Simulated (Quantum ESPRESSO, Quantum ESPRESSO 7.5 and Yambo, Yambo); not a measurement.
**P (buckled honeycomb monolayer): Bethe-Salpeter spectra with Yambo**

Wanted: excitons and ε₂ of P (buckled honeycomb monolayer), with cost.

Calculated with Quantum ESPRESSO 7.5 and Yambo 5.3.0; PBE and many-body steps on it, plane waves.

### Step 1. The structure

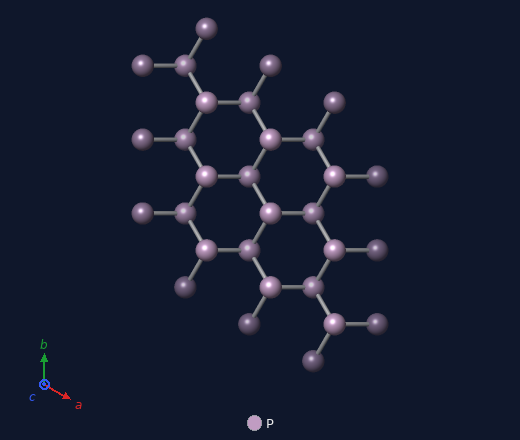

Start, viewed from above; phosphorus pink. 3×3×1 cells are drawn. Some periodic images of atoms are drawn too.

The cell holds 2 atoms: 2 P. Its edges and angles: a = 3.283 Å, b = 3.283 Å, c = 14.000 Å, α = 90.0°, β = 90.0°, γ = 120.0°. Vacuum lies along c.

The structure was relaxed with PBE. The runs that relaxed it are not among those shown.

### Step 2. Empty states on the mesh, 9×9×1 mesh, 66 bands

This step: Quantum ESPRESSO 7.5; DFT, PBE, plane waves, norm-conserving pseudopotentials.

The sums over transitions need many empty states on a uniform mesh; this step solves for them.

Contents of pw.in:

```
&control
  calculation = 'nscf'
  prefix = 'x'
  outdir = 'o'
  pseudo_dir = 'pseudo'
/
&system
  ibrav = 0
  nat = 2
  ntyp = 1
  ecutwfc = 36.0
  nbnd = 66
  force_symmorphic = .true.
/
&electrons
  conv_thr = 1e-9
  electron_maxstep = 80
  diago_full_acc = .true.
  diago_thr_init = 5e-6
/
ATOMIC_SPECIES
  P 30.974 P.upf
CELL_PARAMETERS angstrom
  3.2833266790 -0.0000000003 0.0000000000
  -1.6416633393 2.8434443131 0.0000000000
  0.0000000000 0.0000000000 14.0000000000
ATOMIC_POSITIONS crystal
  P 0.3333333333 0.6666666667 0.4556478465
  P 0.6666666667 0.3333333333 0.5443521535
K_POINTS automatic
  9 9 1 0 0 0
```

The run is started by

```sh
$ OMP_NUM_THREADS=1 mpirun -n 4 pw.x -nk 4 -in pw.in > pw.out
```

Output:

```text
Program PWSCF v.7.5 starts

     This program is part of the open-source Quantum ESPRESSO suite
     for quantum simulation of materials; please cite
         "P. Giannozzi et al., J. Phys.:Condens. Matter 21 395502 (2009);
         "P. Giannozzi et al., J. Phys.:Condens. Matter 29 465901 (2017);
         "P. Giannozzi et al., J. Chem. Phys. 152 154105 (2020);
     in publications or presentations arising from this work. More details at

     Atomic positions and unit cell read from directory:
     o/x.save/

     Message from routine setup:
[...]
30.3899  30.4066

          k = 0.0000 0.2566 0.0000 (  3204 PWs)   bands (ev):

[...]
26.4100  26.6736  26.9613  27.1215  27.1921  27.1954  27.7097  27.9998
    28.3742  28.7278  29.6538  29.6626  30.0423  30.4378  30.4812  31.2188
    31.5518  32.0099

          k = 0.0000 0.3849 0.0000 (  3216 PWs)   bands (ev):

     [... further k-points ...]

     highest occupied, lowest unoccupied level (ev):    -2.5684   -0.6130

     XML data file, pseudopotentials, collected wavefunctions

=------------------------------------------------------------------------------=
   JOB DONE.
=------------------------------------------------------------------------------=
```

Run time: 6.3 s. Hardware: 4 MPI ranks of Arm Neoverse V1, shared host; peak memory 0.26 GiB.

This step gave:

```yaml
gap: 1.955 eV
k_of_the_valence_top: 0.1111, 0.2222, 0
k_of_the_conduction_bottom: 0, 0.3333, 0
least_direct_gap: 2.197 eV
k_points_computed: 12
lowest_point_of_the_top_converged_band_above_the_valence_top: 32.91 eV
```

On this mesh the gap is 1.955 eV.

The density comes from a self-consistent run that is not shown.

### Step 3. Conversion and set-up

This step: Yambo 5.3.0; conversion and set-up on PBE, plane waves, norm-conserving pseudopotentials.

The states are converted to the many-body program's format and the q mesh is built.

The run is started by

```sh
$ (cd o/x.save; p2y > p2y.log; mv SAVE ../..); yambo > setup.log
```

Output:

```text
 Yambo, version 5.3.0

 [02] CORE Variables Setup
 =========================

  [02.01] Unit cells
  ==================

  Cell kind             :  HCP
  Atoms in the cell     :  P
  number of P  atoms    :  2

  List of atomic masses
  Mass of P     :  30.97400

  List of atomic coordinates    : [cc]
  P1       : -0.58266E-10   3.5822       12.055      order 1
  P2       :   3.10229   1.79111  14.40147  order 2

  Alat factors          :   6.20459   5.37333  26.45617 [a.u.]
  Direct lattice volume :  882.0302 [a.u.]
  Direct lattice vectors:  A[ 1 ]  A[ 2 ]  A[ 3 ]
[...]
K/Q-points units:
 rlu = crystal or reduced units; cc = cartesian coordinates; iku = interal k-units

 Q [ 1]         [rlu]:  0.000000  0.000000  0.000000
 Q [ 2]         [rlu]: -0.14216E-16  0.11111       0.0000
 Q [ 3]         [rlu]: -0.28432E-16  0.22222       0.0000
[...]
Q [ 8]         [rlu]:  0.111111  0.333333  0.000000
 Q [ 9]         [rlu]:  0.111111  0.444444  0.000000
 Q [10]         [rlu]:  0.222222  0.222222  0.000000
 Q [11]         [rlu]:  0.222222  0.333333  0.000000
 Q [12]         [rlu]:  0.333333  0.333333  0.000000

  [03.01] X indexes
  =================

   [03.01.01] Sigma indexes
   ========================

 [06] Game Over & Game summary
```

### Step 4. Screening and self-energy, 9×9×1 mesh, 66 bands, screening to 129.3 eV

Now the one-shot GW correction: screening in the RPA, then the self-energy of the levels asked for.

This step: G0W0 on PBE, plane waves, norm-conserving pseudopotentials.

Contents of gw1.in:

```
HF_and_locXC
gw0
dyson
ppa
em1d
rim_cut
rim_w
RandQpts= 3000000
RandGvec= 100 RL
CUTGeo= "slab z"
RandGvecW= 9 RL
EXXRLvcs= 36 Ry
VXCRLvcs= 144 Ry
Chimod= "HARTREE"
% BndsRnXp
 1 | 66 |
%
NGsBlkXp= 9.5 Ry
% LongDrXp
 1 | 1 | 0 |
%
% GbndRnge
 1 | 66 |
%
DysSolver= "n"
ExtendOut
PPAPntXp= 27.21138 eV
% QPkrange
 1 | 12 | 3 | 8 |
%
```

The run is started by

```sh
$ OMP_NUM_THREADS=1 mpirun -n 4 yambo -F gw1.in -J gw1 -C gw1 > gw1.log
```

Output:

```text
 Yambo, version 5.3.0

 [02] CORE Variables Setup
 =========================

  [... cell, symmetries and grids as in the set-up ...]

  [02.05] Energies & Occupations
  ==============================

  [X] === General ===
  [X] Electronic Temperature                        :  0.000000  0.000000 [eV K]
  [X] Bosonic    Temperature                        :  0.000000  0.000000 [eV K]
  [X] Finite Temperature mode                       : no
  [X] El. density                                   :  0.76509E+23 [cm-3]
[...]
Sc bands terminator                              : no
  Sx RL components                                 :   3189

  QP @ state[ 1 ] K range                          :   1  12
  QP @ state[ 1 ] b range                          :   3   8
  GF energies kind                                 : Perdew, Burke & Ernzerhof(X)+Perdew, Burke & Ernzerhof(C)
  GF WF`s kind                                     : Perdew, Burke & Ernzerhof(X)+Perdew, Burke & Ernzerhof(C)
  Xs energies kind                                 : Perdew, Burke & Ernzerhof(X)+Perdew, Burke & Ernzerhof(C)
  Xs WF`s kind                                     : Perdew, Burke & Ernzerhof(X)+Perdew, Burke & Ernzerhof(C)

 [14] Game Over & Game summary
```

This step gave:

```
G0W0 gap on the mesh                         : 3.326 eV
starting gap on the mesh                     : 1.955 eV
k of the valence top                         : 0, 0, 0
k of the conduction bottom                   : 0, 0.3333, 0
least direct G0W0 gap on the computed points : 3.725 eV
```

The gap on the mesh goes from 1.96 eV to 3.33 eV, a correction of +1.37 eV.

The gap opens by 1.371 eV; the next steps shift the empty bands rigidly by 1.528 eV, the correction at the start's least direct gap.

### Step 5. Excitons

Optical absorption needs the electron-hole interaction, solved here in a basis of vertical transitions on the mesh.

This step: Bethe-Salpeter equation on PBE with a scissors shift, plane waves, norm-conserving pseudopotentials.

Contents of bse2.in:

```
optics
bss
bse
em1s
dipoles
rim_cut
rim_w
RandQpts= 3000000
RandGvec= 100 RL
CUTGeo= "slab z"
RandGvecW= 9 RL
Chimod= "HARTREE"
BSKmod= "SEX"
BSEmod= "resonant"
BSSmod= "d"
BSENGexx= 30 Ry
BSENGBlk= 6 Ry
% BSEQptR
 1 | 1 |
%
% BSEBands
 3 | 11 |
%
% BEnRange
 0 | 9 | eV
%
% BDmRange
 0.1 | 0.1 | eV
%
BEnSteps= 181
% BLongDir
 1 | 0 | 0 |
%
% BndsRnXs
 1 | 33 |
%
NGsBlkXs= 6 Ry
% LongDrXs
 1 | 1 | 0 |
%
% KfnQP_E
 1.528 | 1.0 | 1.0 |
%
WRbsWF
```

The run is started by

```sh
$ OMP_NUM_THREADS=1 mpirun -n 4 yambo -F bse2.in -J bse2 -C bse2 > bse2.log
```

Output:

```text
 Yambo, version 5.3.0

 [02] CORE Variables Setup
 =========================

  [... cell, symmetries and grids as in the set-up ...]

  [02.05] Energies & Occupations
  ==============================

  [X] === General ===
  [X] Electronic Temperature                        :  0.000000  0.000000 [eV K]
  [X] Bosonic    Temperature                        :  0.000000  0.000000 [eV K]
  [X] Finite Temperature mode                       : no
  [X] El. density                                   :  0.76509E+23 [cm-3]
  [X] Fermi Level                                   : -2.568385 [eV]

  [X] === Gaps and Widths ===
  [X] Conduction Band Min                           :  1.955404 [eV]
  [X] Valence Band Max                              :  0.000000 [eV]
  [X] Filled Bands                                  :   5
  [X] Empty Bands                                   :    6   66
  [X] Direct Gap                                    :  2.196881 [eV]
  [X] Direct Gap localized at k                     :   4
  [X] Indirect Gap                                  :  1.955404 [eV]
  [X] Indirect Gap between kpts                     :   7   4
  [X] Last valence band width                       :  1.697868 [eV]
  [X] 1st conduction band width                     :  1.801183 [eV]

 [03] Transferred momenta grid and indexing
 ==========================================

 [BZ sampling] Q-grid is User defined and/or read from the database

 IBZ Q-points                                      :  12
 BZ  Q-points                                      :   81

 K/Q-points units:
 rlu = crystal or reduced units; cc = cartesian coordinates; iku = interal k-units

 Q [ 1]         [rlu]:  0.000000  0.000000  0.000000
 Q [ 2]         [rlu]: -0.14216E-16  0.11111       0.0000
 Q [ 3]         [rlu]: -0.28432E-16  0.22222       0.0000
 Q [ 4]         [rlu]: -0.42648E-16  0.33333       0.0000
 Q [ 5]         [rlu]: -0.56864E-16  0.44444       0.0000
 Q [ 6]         [rlu]:  0.111111  0.111111  0.000000
 Q [ 7]         [rlu]:  0.111111  0.222222  0.000000
 Q [ 8]         [rlu]:  0.111111  0.333333  0.000000
 Q [ 9]         [rlu]:  0.111111  0.444444  0.000000
 Q [10]         [rlu]:  0.222222  0.222222  0.000000
 Q [11]         [rlu]:  0.222222  0.333333  0.000000
 Q [12]         [rlu]:  0.333333  0.333333  0.000000

  [03.01] X + BSE indexes
  =======================

   [03.01.01] Sigma indexes
   ========================

 [04] Coloumb potential Random Integration (RIM)
 ===============================================

 Performing RIM of v_slab

  [04.01] RIM initialization
  ==========================

  * Diagonal components only detected *

  8 x (sBL volume)        :  0.027775 [a.u.]
  sBZ random points       :  3000000
  Points outside the sBZ  :  24000829
  RL volume               :  0.281226 [a.u.]
  Integrated volume       :  0.281217 [a.u.]

  [04.02] RIM integrals
  =====================

  Gamma point sphere radius             :  0.030507 [a.u.]
  Points outside the sphere             :  2398884
  [Int_sBZ(q=0) 1/q^2]*(Vol_sBZ)^(-1/3) =:  7.219203
                                 should be <:  7.795600

  Summary of Coulomb integrals for non-metallic bands |Q|[au] RIM/Bare

  Q [1] 0.100000E-4 0.926061 * Q [2] 0.129925 0.890377
  Q [6] 0.225037 0.983866 * Q [3] 0.259851 0.995928
  Q [7] 0.343750 1.007485 * Q [4] 0.389776 1.008728
  Q [10] 0.450074 1.008621 * Q [8] 0.468452 1.008335
  Q [5] 0.519701 1.007450 * Q [11] 0.566331 1.006650
  Q [9] 0.595393 1.006132 * Q [12] 0.675112 1.004959
  Non-periodic chartesian directions : none
  Optical renormalization            :  26.45617 [au]
  Polarizability dimension           : length

 [05] Coloumb potential CutOffslab
 =================================

 Cut directionsZ
 Slab Cutoff:Z
 Symmetry test passed : yes

 [06] External/Internal QP corrections
 =====================================

 [QP_apply] Action to be applied: USER defined scissor

  [06.01]  QP corrections report
  ==============================

  [K+QP] === General ===
[...]
[WR./bse2//ndb.em1s]------------------------------------------------------------
  Brillouin Zone Q/K grids (IBZ/BZ)                :   12   81   12   81
  RL vectors                                       :   4363 [WF]
  Coulomb cutoff potential                         : slab z
  Electronic Temperature                           :  0.000000 [K]
  Bosonic    Temperature                           :  0.000000 [K]
  Static diel. fun.  energies                      : Perdew, Burke & Ernzerhof(X)+Perdew, Burke & Ernzerhof(C)
  wavefunctions                                    : Perdew, Burke & Ernzerhof(X)+Perdew, Burke & Ernzerhof(C)
  Global Gauge                                     : length
  X matrix size                                    :  255
  X band range                                     :    1   33
  X e/h energy range                               : -1.000000 -1.000000 [eV]
  X Time ordering                                  : T
  X Hxc Kernel                                     : HARTREE
  X Drude frequency                                :  0.000000  0.000000
  X poles                                          :  100.0000 [o/o]
  RL vectors in the sum                            :   4363
  [r,Vnl] included                                 : yes
  Field direction                                  :  0.707107E-5  0.707107E-5   0.00000
  BZ energy Double Grid                            : no
  BZ energy DbGd points                            : 0
  BZ Q point size factor                           : -1.000000
  X Optical Averaged directions                    : none

 [09] Bethe Salpeter Equation driver
 ===================================

 [WARNING] Coulomb cutoff at q=0. Default/Suggested Lkind= bar

  [09.01] Bethe Salpeter Equation @q1
  ===================================

   [09.01.01] Transition pre-analysis @q1
   ======================================

   [09.01.02] Transition Groups build-up @q1
   =========================================

   [BSK] Transition groups (total):  24
   [BSK] Size (resonant):  1458
   [BSK]         (total):  1458
   [BSK] N. of matrices :  1

   [09.01.03] Loading Dipoles @q1
   ==============================

   [09.01.04] Independent Particles properties @q1
   ===============================================

   Optical renormalization       :  26.45617 [a.u.]
   Polarizability dimension      : length

   ==========================================================

   [BSE] Exchange components :  2519
   [BSE] Correlation components :   255  1207

    [09.01.05.01] RIM-W interpolation
    =================================

    [WARNING] RIM-W works only for 2D semiconductors with slab cutoff
    Found compatible q grid: 2D
    q_min[ 1 ]:  0.11111      0.18497E-11   0.0000     [rlu]
     0.111111  0.055556  0.000000 [iku]
    q_min[ 2 ]:  0.14216E-16  0.11111       0.0000     [rlu]
     0.11723E-10  0.11111       0.0000     [iku]
    G-vectors :   9
    G-vectors loaded:   61
    Number of interpolated frequencies:  1

    Evaluating coefficients q = 0

    [09.01.05.02] RIM-W integrals
    =============================

    8 x (sBL volume)        :  0.027775 [a.u.]
    sBZ random points       :  3000000
    Points outside the sBZ  :  24000829
    RL volume               :  0.281226 [a.u.]
    Integrated volume       :  0.281217 [a.u.]

    [09.01.05.03] RIM integrals
    ===========================

    Comparison between head Wc = W - v averages: < Wc > [au] RIM-W/RIM

     < -Wc [Q = 1] > 0.225922E-1 0.243025E-4 * < -Wc [Q = 2] > 0.004948 0.004835
     < -Wc [Q = 3] > 0.001073 0.001056 * < -Wc [Q = 4] > 0.386834E-3 0.382762E-3
     < -Wc [Q = 5] > 0.180012E-3 0.178750E-3 * < -Wc [Q = 6] > 0.001518 0.001492
     < -Wc [Q = 7] > 0.539629E-3 0.533990E-3 * < -Wc [Q = 8] > 0.240962E-3 0.239424E-3
     < -Wc [Q = 9] > 0.125051E-3 0.124599E-3 * < -Wc [Q = 10] > 0.270804E-3 0.269271E-3
     < -Wc [Q = 11] > 0.145831E-3 0.145407E-3 * < -Wc [Q = 12] > 0.882413E-4 0.880648E-4

    Comparison between head Wc = W - v averages: < Wc > [au] RIM-W/RIM

     < -Wc [G = 1,G`=0] > 0.225922E-1 0.243025E-4 * < -Wc [G = 2,G`=0] >-0.001151 0.000000
     < -Wc [G = 3,G`=0] >-0.001151 0.000000 * < -Wc [G = 4,G`=0] > 0.332550E-4  0.00000
     < -Wc [G = 5,G`=0] > 0.332513E-4  0.00000 * < -Wc [G = 6,G`=0] > 0.241356E-4  0.00000
     < -Wc [G = 7,G`=0] > 0.241430E-4  0.00000 * < -Wc [G = 8,G`=0] >-0.692966E-5  0.00000
     < -Wc [G = 9,G`=0] >-0.693022E-5  0.00000

    [09.01.05.04] Screened interaction header I/O
    =============================================

    [09.01.05.05] Main kernel loop
    ==============================

    [09.01.05.06] Wave-Function Phases
    ==================================

    [BSE] WF phases found       :  86.57407 [o/o]

   [09.01.06] BSE solver(s) @q1
   ============================

   [09.01.07] Diago Solver @q1
   ===========================

 [12] Game Over & Game summary
```

This step gave:

| Quantity | Value |
| --- | --- |
| transitions in the window | 1458 |
| direct gap of the transition levels | 3.725 eV |
| lowest state | 2.738 eV |
| first strong exciton (over a fiftieth of the strongest listed) | 2.738 eV |
| binding of the lowest state below the direct gap | 0.9865 eV |

The lowest state lies at 2.738 eV, 0.987 eV under the direct gap.

Lines within 3 meV are set at the lowest of them, and the highest group, which the list may cut short, is left out; lines within 3 meV are set at the lowest of them, and the highest group, which the list may cut short, is left out. Exciton lines, with heights relative to the strongest:

```csv
position (eV),lines merged,"strength, relative"
2.738,2,100
2.783,3,0.0
2.798,1,0.0
3.089,2,26
3.102,1,0.0
3.123,2,0.0
3.134,1,0.0
3.547,2,59
3.575,2,0.0
3.579,1,0.0
3.583,1,0.0
```

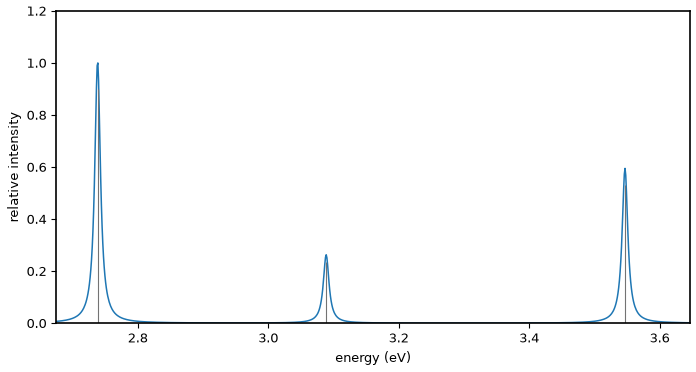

The exciton spectrum, broadened with Lorentzians of width 0.011 eV; bars mark the lines.

The Im polarisability of the sheet has structure finer than the step of the table below, so its rows give means over 0.5 eV, whole bins alone (the curve runs from 0 to 9 eV). Peaks (eV: height): BSE 4.20: 74.0; no electron-hole interaction 5.35: 48.1, 7.00: 11.4.

Sheet polarisability (bohr); field along x; broadening 0.1 eV; transition window only. Limits: finite bands, cutoff and mesh; exciton not shown settled in the k mesh. The Im polarisability of the sheet by photon energy; means over each step:

```csv
photon energy (eV),BSE,no electron-hole interaction
0.5,0.122,0.0633
1.0,0.169,0.0785
1.5,0.257,0.101
2.0,0.488,0.135
2.5,3.30,0.194
3.0,4.57,0.330
3.5,7.22,1.57
4.0,35.2,2.71
4.5,20.1,5.43
5.0,8.06,14.1
5.5,4.36,32.8
6.0,7.54,10.9
6.5,4.93,6.35
7.0,3.10,10.0
7.5,2.75,6.69
8.0,2.54,4.85
8.5,1.44,4.08
```

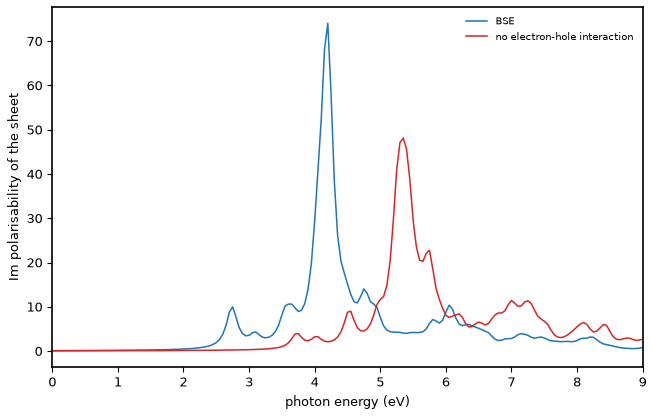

Im polarisability of the sheet against photon energy.

[end of part 1 of 3]

[Paths, hosts, dates, memory and timing lines, banners, echoed tables and standing remarks are left out of the program output.]

[Logs are printed without paths, hosts, clocks, repeated set-up lines and the standing remarks that a program may print on its own settings, such as how far it seeks lower states.]

[Runs of the session that timed out or met a known fault of the program may be left out.]

[Hosts, paths, dates, database ids (printed as entryN), source tags and the programs' standing remarks are cut or masked in the printed files.]
